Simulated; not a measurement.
# Simulated STM of Pd(110)-(1x2) missing row, part 2 of 4

What would an STM show on Pd(110)-(1x2) missing row at several biases?

Plane-wave DFT, PBE, built-in PAW (the session's first sound run).

So far, work function, upper face (eV): step 2 (relaxation) 4.95.

**3. Images and spectra**

This step: plane-wave DFT, PBE, built-in PAW; Tersoff-Hamann images.

In the Tersoff-Hamann model the current follows the density of the states between the Fermi level and the bias, at the tip's place. That density is a faint tail, so the mesh is dense, empty bands are added and converged tightly, and narrow windows give the spectrum.

Input file input.yaml:

```yaml
crystal:
  lattice:
    - [7.78, 0.0, 0.0]
    - [0.0, 2.7506453788, 0.0]
    - [0.0, 0.0, 22.5012907576]
  atoms:
    - { symbol: Pd, position: [0.0, 0.0, 0.377756107] }
    - { symbol: Pd, position: [0.5, 0.0, 0.377756107] }
    - { symbol: Pd, position: [0.25, 0.5, 0.4388780535] }
    - { symbol: Pd, position: [0.75, 0.5, 0.4388780535] }
    - { symbol: Pd, position: [0.0, 0.0, 0.5004589259] }
    - { symbol: Pd, position: [0.5, 0.0, 0.5039436023] }
    - { symbol: Pd, position: [0.2561257632, 0.5, 0.5654789258] }
    - { symbol: Pd, position: [0.7438742368, 0.5, 0.5654789258] }
    - { symbol: Pd, position: [0.0, 0.0, 0.6210240433] }
kpoints:
  mp_grid: { grid: [8, 22, 1] }
hamiltonian:
  xc: pbe
scf:
  occupations: { method: fermi_dirac, width: 0.05 }
  convergence: { dr2_threshold: 1.0e-09 }
  n_extra_bands: 20
efield:
  axis: 3
  dipole_correction: true
  ramp_position: 0.97
  ramp_width: 0.06
output:
  band_densities:
    - { e_range: [-0.05, 0] }
    - { e_range: [-0.4, 0] }
    - { e_range: [-1.2, 0] }
    - { e_range: [0, 0.05] }
    - { e_range: [0, 0.4] }
    - { e_range: [0, 1.2] }
    - { e_range: [-2.0, -1.8] }
    - { e_range: [-1.8, -1.6] }
    - { e_range: [-1.6, -1.4] }
    - { e_range: [-1.4, -1.2] }
    - { e_range: [-1.2, -1.0] }
    - { e_range: [-1.0, -0.8] }
    - { e_range: [-0.8, -0.6] }
    - { e_range: [-0.6, -0.4] }
    - { e_range: [-0.4, -0.2] }
    - { e_range: [-0.2, 0.0] }
    - { e_range: [0.0, 0.2] }
    - { e_range: [0.2, 0.4] }
    - { e_range: [0.4, 0.6] }
    - { e_range: [0.6, 0.8] }
    - { e_range: [0.8, 1.0] }
    - { e_range: [1.0, 1.2] }
    - { e_range: [1.2, 1.4] }
    - { e_range: [1.4, 1.6] }
    - { e_range: [1.6, 1.8] }
    - { e_range: [1.8, 2.0] }
  band_residual_tolerance: 0.0001
  dos: { projected: true, e_range: [-5, 4] }
  write_potential: true
  write_density: true
  volumetric_format: npy
```

On the command line:

```console
$ dft run input.yaml --threads 4 --pin off --max-ram 6144MiB --backend cpu --events-out ev --progress --plain --runs-dir out
```

Numbers of over 12 decimals in the logs are rounded to 6 here.

The program printed:

```text
[...]
Crystal: 9 atoms, lattice volume = 481.528 Å³
Basis set: ecut = 420 eV, 9437 PW (Γ)
Bands: 101, of which v1, the nominal top of the filled ones, is band 81 counted from 1 (80 counted from 0)
Symmetry: 4 space group operations
[...]
k-points: 60 of 176
[...]
SCF iter   1: F=—  HF=-62751.467610 eV  |F-HF|=—  |Δ(HF+E_count)|=         —  Δρ=7.96e-3  dr2=1.00e0  ethr=1.77e-3  p=-0.026 e·Å  D=-9.81e-3 V/Å  ΔV_dip=0.22 eV  dr2_dipole=5.82e-2  V_vac-E_F(+/−)=4.81/4.59 eV  ⟨swp⟩=8.3  Hψ=27949  notcnv=0  defer=243
[...]
SCF iter  15: F=-62751.420116 eV  HF=-62751.420116 eV  |F-HF|=2.37e-9  |Δ(HF+E_count)|=   1.64e-8  Δρ=3.10e-7  dr2=9.50e-10  ethr=1.00e-12  p=-0.014 e·Å  D=-5.41e-3 V/Å  ΔV_dip=0.12 eV  dr2_dipole=2.51e-11  V_vac-E_F(+/−)=4.97/4.85 eV  ⟨swp⟩=20.9  Hψ=30559  notcnv=0
SCF 1 converged in 15 iterations: F = -62751.420116 eV  dr2 = 9.50e-10
[...]
SCF converged after 15 iterations
Free energy (F): -62751.420116 eV
[...]
Internal energy: -62751.245524 eV  (E = F + TS)
E sigma→0 (E₀):  -62751.332820 eV
Entropy (-TS):   -0.174592 eV (-19.399 meV/atom)
Fermi energy:    1.882614 eV
Dipole field:    D = -0.005415 V/Å  (p = -0.014411 e·Å, saw-weighted, corrected)
Work function:   Φ+ = 4.9671 eV   Φ− = 4.8452 eV
[...]
--- Band table (eV; the first three rows and the last of 60) ---
  k-point 0: bands = [... 77 lower, 1.5802, 1.6209, 1.6811, 1.7748, 1.8174, 1.8918, 1.9911, 2.1503, ... 16 higher]
  k-point 1: bands = [... 77 lower, 1.5508, 1.5766, 1.6995, 1.7193, 1.8085, 1.8192, 1.9376, 2.0644, ... 16 higher]
  k-point 2: bands = [... 77 lower, 1.4076, 1.5206, 1.5383, 1.6336, 1.8887, 1.9328, 1.9541, 1.9911, ... 16 higher]
  k-point 59: bands = [... 77 lower, 1.9997, 2.0321, 2.0535, 2.0993, 4.4539, 4.6153, 4.6689, 4.7027, ... 16 higher]
--- Band densities, each state counted as filled ---
  window                                       electrons  max residual (eV)  cut levels
  e_range: [-0.05, 0]                           0.727273             4.5e-6           0
  e_range: [-0.4, 0]                            9.045455             4.5e-6           0
  e_range: [-1.2, 0]                           26.761364             4.5e-6           0
  e_range: [0, 0.05]                            1.522727             9.1e-6           0
  e_range: [0, 0.4]                             4.909091             4.9e-5           0
  e_range: [0, 1.2]                             6.931818             4.9e-5           0
  e_range: [-2, -1.8]                           3.704545             2.1e-6           0
  e_range: [-1.8, -1.6]                         3.704545             1.9e-6           0
  e_range: [-1.6, -1.4]                         3.954545             2.2e-6           0
  e_range: [-1.4, -1.2]                         4.147727             2.8e-6           0
  e_range: [-1.2, -1]                           4.102273             2.7e-6           0
  e_range: [-1, -0.8]                           3.750000             2.7e-6           0
  e_range: [-0.8, -0.6]                         4.250000             2.5e-6           0
  e_range: [-0.6, -0.4]                         5.613636             2.8e-6           0
  e_range: [-0.4, -0.2]                         5.545455             2.9e-6           0
  e_range: [-0.2, 0]                            3.500000             4.5e-6           0
  e_range: [0, 0.2]                             4.181818             3.9e-5           0
  e_range: [0.2, 0.4]                           0.727273             4.9e-5           0
  e_range: [0.4, 0.6]                           0.545455             4.6e-5           0
  e_range: [0.6, 0.8]                           0.329545             3.5e-5           0
  e_range: [0.8, 1]                             0.693182             3.4e-5           0
  e_range: [1, 1.2]                             0.454545             2.6e-5           0
  e_range: [1.2, 1.4]                           0.545455             3.2e-5           0
  e_range: [1.4, 1.6]                           0.340909             3.4e-5           0
  e_range: [1.6, 1.8]                           0.772727             3.1e-5           0
  e_range: [1.8, 2]                             0.454545             2.3e-5           0
```

Run time: 2.8 min. Hardware: 4 threads of Arm Neoverse V1, shared host; peak memory 3.2 GiB.

Reading the cycles: dr2 is the Hartree energy of the density residual (eV), the measure of convergence; HF is the Harris–Foulkes estimate of the energy, which meets the free energy F at convergence.

This step gave:

```yaml
energy_at_zero_smearing: -62751.3328 eV
work_function_upper_face: 4.967 eV
work_function_lower_face: 4.845 eV
dipole_along_the_normal: -0.01441 e·Å
decay_constant_at_minus_0p05_v: 1.298 Å⁻¹
decay_constant_at_minus_0p4_v: 1.281 Å⁻¹
decay_constant_at_minus_1p2_v: 1.296 Å⁻¹
decay_constant_at_plus_0p05_v: 1.282 Å⁻¹
decay_constant_at_plus_0p4_v: 1.235 Å⁻¹
decay_constant_at_plus_1p2_v: 1.077 Å⁻¹
step_between_the_vacuum_levels: 0.1219 eV
```

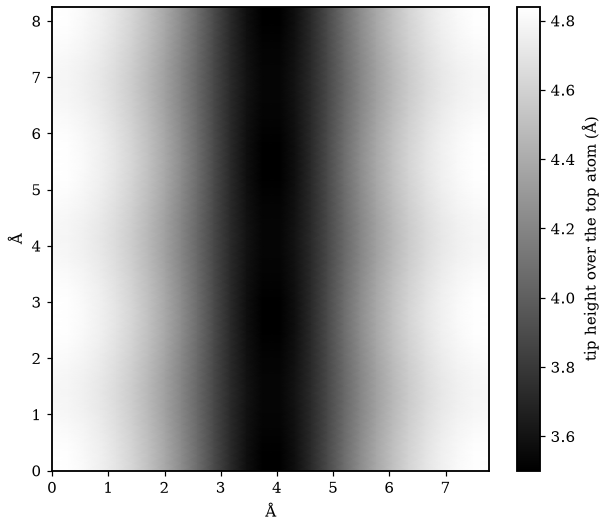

Tip height over the top atom over a1 and a2. Constant current at the density 1.062e-07 e/Å^3, sample bias +0.05 V. The cell is repeated, with its origin at the lower left corner.

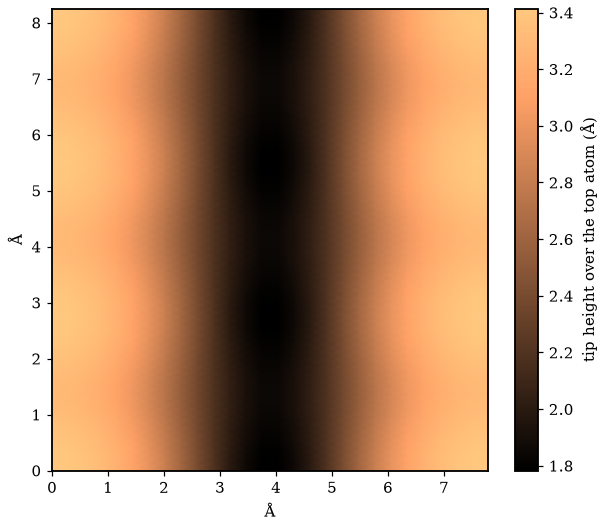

Tip height over the top atom over a1 and a2. Constant current at the density 2.552e-05 e/Å^3, sample bias +0.4 V. The cell is repeated, with its origin at the lower left corner.

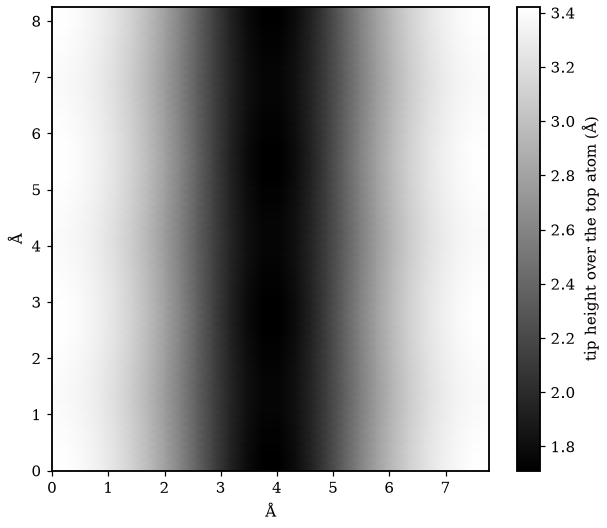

Tip height over the top atom over a1 and a2. Constant current at the density 2.541e-04 e/Å^3, sample bias +1.2 V. The cell is repeated, with its origin at the lower left corner.

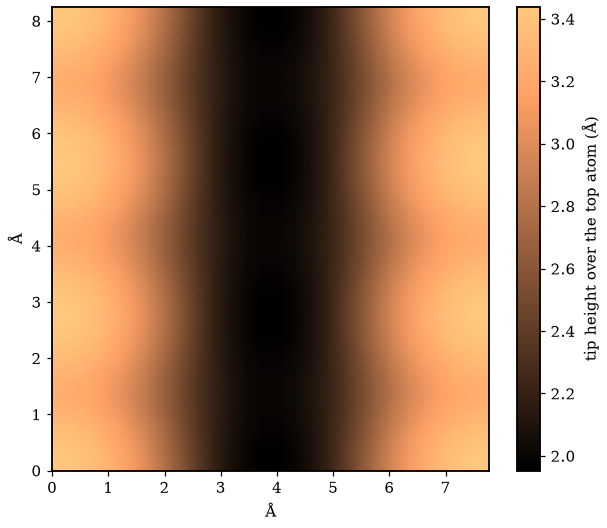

Tip height over the top atom over a1 and a2. Constant current at the density 3.272e-06 e/Å^3, sample bias -0.05 V. The cell is repeated, with its origin at the lower left corner.

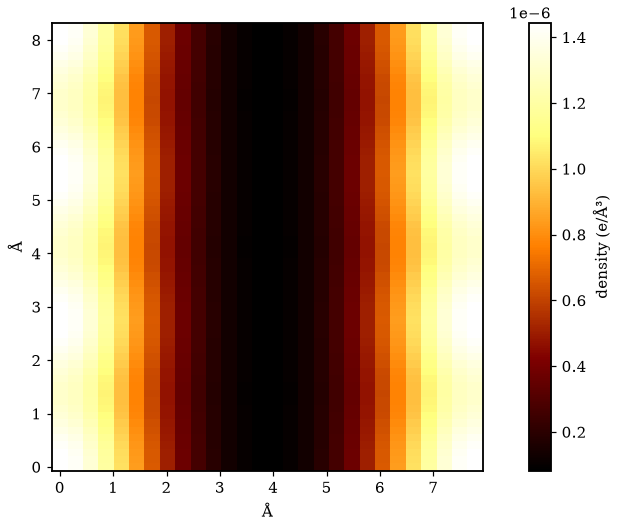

Density over a1 and a2. Constant height 4.5 Å over the top atom, sample bias +0.4 V. The cell is repeated, with its origin at the lower left corner.

The local density of states 4 A over the top atom by energy, zero at the Fermi level; values in e/(Å³ eV):

| energy (eV) | mean over the cell | over Pd (atom 9) |
| --- | --- | --- |
| -1.90 | 1.1e-6 | 2.3e-6 |
| -1.70 | 1.8e-6 | 3.1e-6 |
| -1.50 | 4.5e-6 | 1.0e-5 |
| -1.30 | 4.5e-6 | 1.1e-5 |
| -1.10 | 4.9e-6 | 1.1e-5 |
| -0.90 | 3.8e-6 | 8.3e-6 |
| -0.70 | 1.3e-5 | 3.2e-5 |
| -0.50 | 1.0e-5 | 2.2e-5 |
| -0.30 | 1.1e-5 | 2.8e-5 |
| -0.10 | 4.8e-6 | 1.3e-5 |
| -0.03 | 4.9e-6 | 1.4e-5 |
| 0.03 | 7.7e-6 | 2.2e-5 |
| 0.10 | 4.9e-6 | 1.4e-5 |
| 0.30 | 5.9e-6 | 1.3e-5 |
| 0.50 | 2.5e-5 | 5.8e-5 |
| 0.70 | 3.8e-5 | 8.8e-5 |
| 0.90 | 4.0e-5 | 9.0e-5 |
| 1.10 | 3.8e-5 | 7.6e-5 |
| 1.30 | 3.2e-5 | 6.1e-5 |
| 1.50 | 2.4e-5 | 4.2e-5 |
| 1.70 | 3.6e-5 | 6.9e-5 |
| 1.90 | 2.6e-5 | 4.6e-5 |

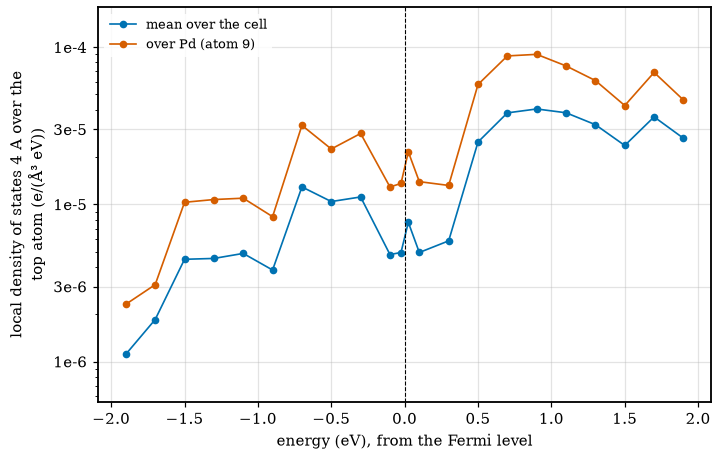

Local density of states 4 A over the top atom against energy.

States from 0 to 0.4 eV. Table of planar mean of the window's density by height over the top atom:

| height over the top atom (Å) | planar mean of the window's density (e/Å³) |
| --- | --- |
| 1.50 | 9.8e-4 |
| 1.75 | 5.4e-4 |
| 2.00 | 2.9e-4 |
| 2.25 | 1.6e-4 |
| 2.50 | 8.7e-5 |
| 2.75 | 4.7e-5 |
| 3.00 | 2.6e-5 |
| 3.25 | 1.4e-5 |
| 3.50 | 7.4e-6 |
| 3.75 | 4.0e-6 |
| 4.00 | 2.2e-6 |
| 4.25 | 1.2e-6 |
| 4.50 | 6.3e-7 |
| 4.75 | 3.4e-7 |
| 5.00 | 1.8e-7 |
| 5.25 | 9.9e-8 |
| 5.50 | 5.4e-8 |
| 5.75 | 3.0e-8 |
| 6.00 | 1.6e-8 |
| 6.25 | 8.9e-9 |
| 6.50 | 5.0e-9 |
| 6.75 | 2.8e-9 |
| 7.00 | 1.6e-9 |

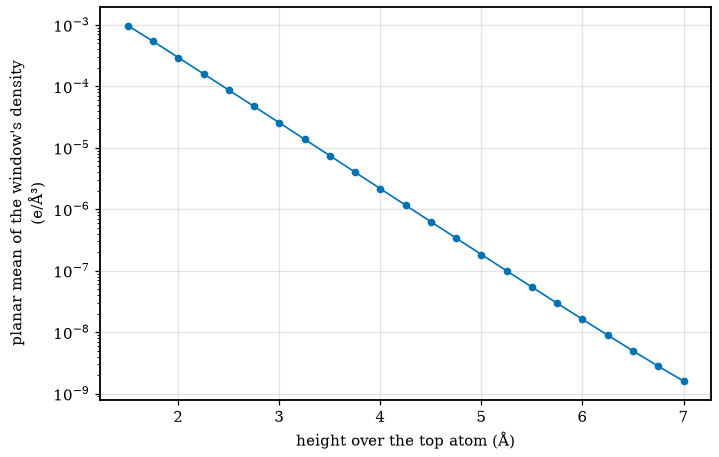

Planar mean of the window's density, plotted against height over the top atom.

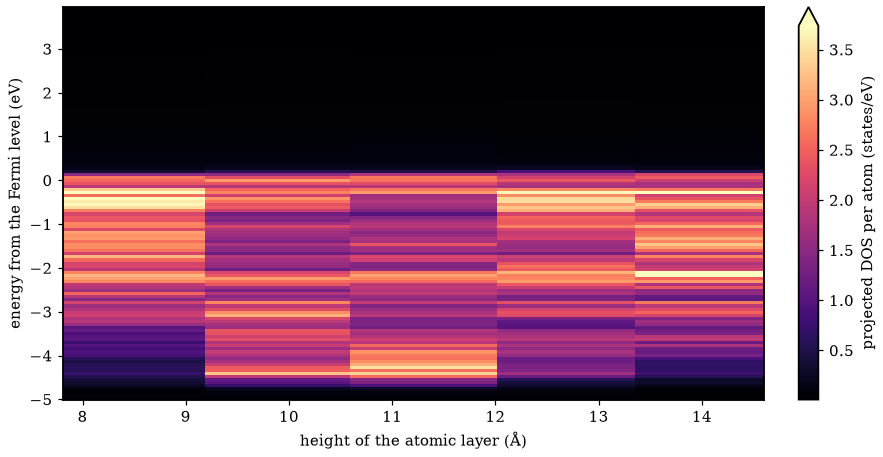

Projected DOS per atom over height of the atomic layer and energy from the Fermi level. Layers: Pd2 Pd2 Pd2 Pd2 Pd from below.

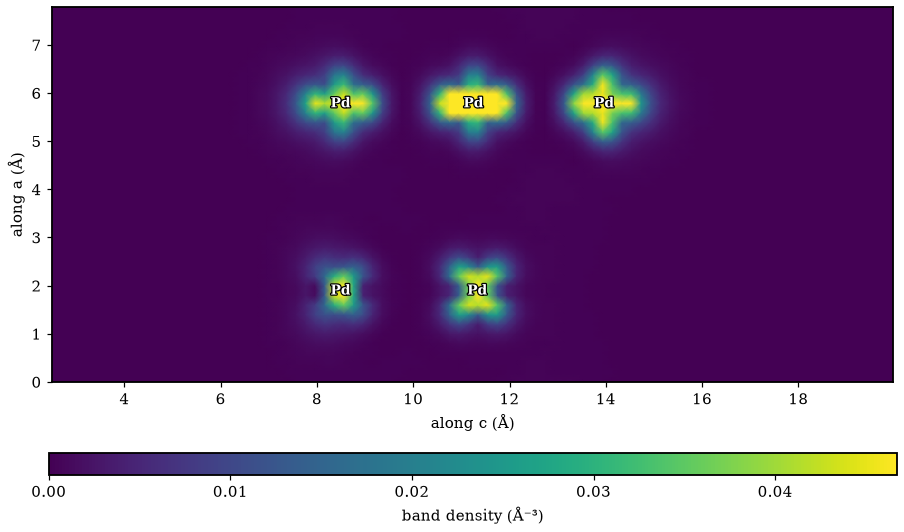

Band density in the ca plane at fractional y = 0.000, with atoms of Pd within 0.2 Å of it. The map starts off the cell's origin, so that atoms lie inside it. The far vacuum is left out of the map.

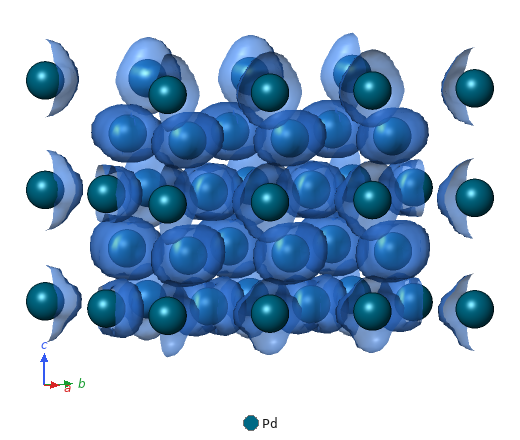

Surface of band density = 0.0095 Å⁻³, which holds about 70 % of the integral of its size. 1×3×1 cells are drawn.

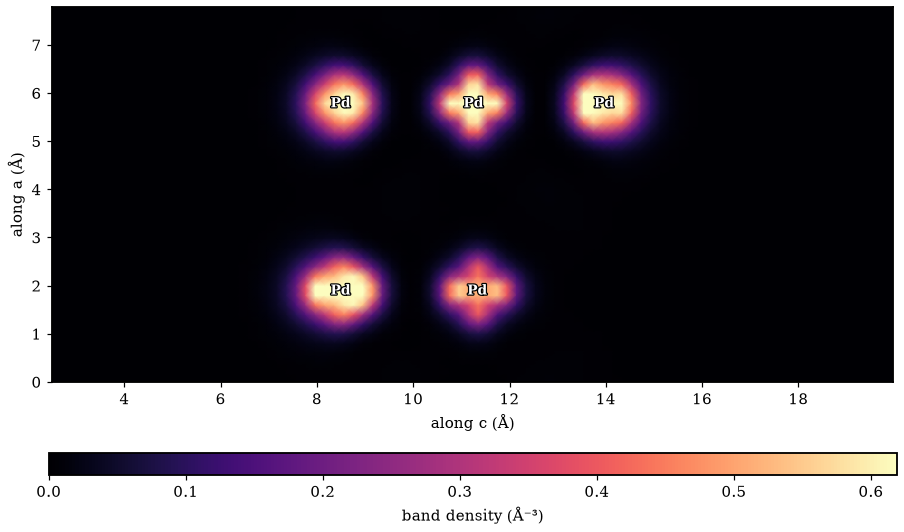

Band density in the ca plane at fractional y = 0.000, with atoms of Pd within 0.2 Å of it. The map starts off the cell's origin, so that atoms lie inside it. The far vacuum is left out of the map.

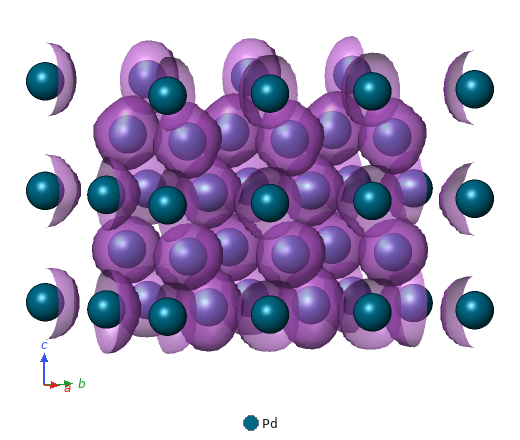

Surface of band density = 0.11 Å⁻³, which holds about 70 % of the integral of its size. 1×3×1 cells are drawn.

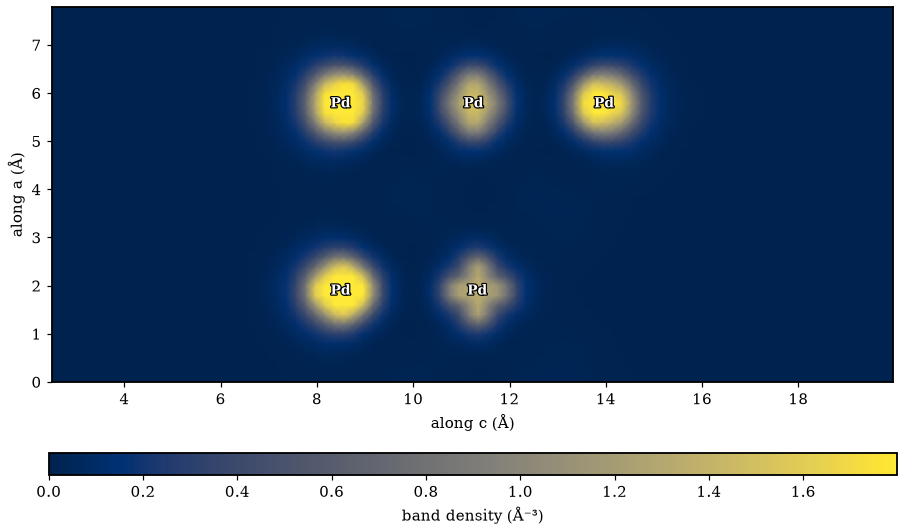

Band density in the ca plane at fractional y = 0.000, with atoms of Pd within 0.2 Å of it. The map starts off the cell's origin, so that atoms lie inside it. The far vacuum is left out of the map.

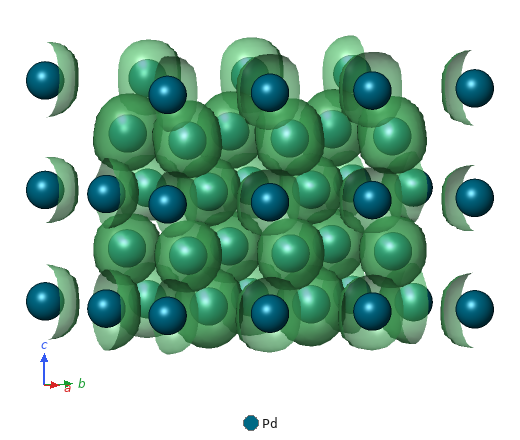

Surface of band density = 0.28 Å⁻³, which holds about 70 % of the integral of its size. 1×3×1 cells are drawn.

By hand: a state at energy E under a flat barrier decays with κ = 0.512 √(barrier in eV) Å⁻¹. For the window at +0.05 V the mean barrier is 4.97 − (+0.03) = 4.94 eV, so κ = 1.14 Å⁻¹ for states at the zone centre; the fit gives 1.28 Å⁻¹. It is larger, as for states with momentum along the surface, which decay faster.

Over the biases and setpoints the corrugation runs from 1.0 to 1.7 Å.

(Part 2 of 4 ends here.)

[Logs are printed without paths, hosts, clocks, repeated set-up lines and the standing remarks that a program may print on its own settings, such as how far it seeks lower states.]

[Hosts, paths, dates, database ids (printed as entryN), source tags and the programs' standing remarks are cut or masked in the printed files.]
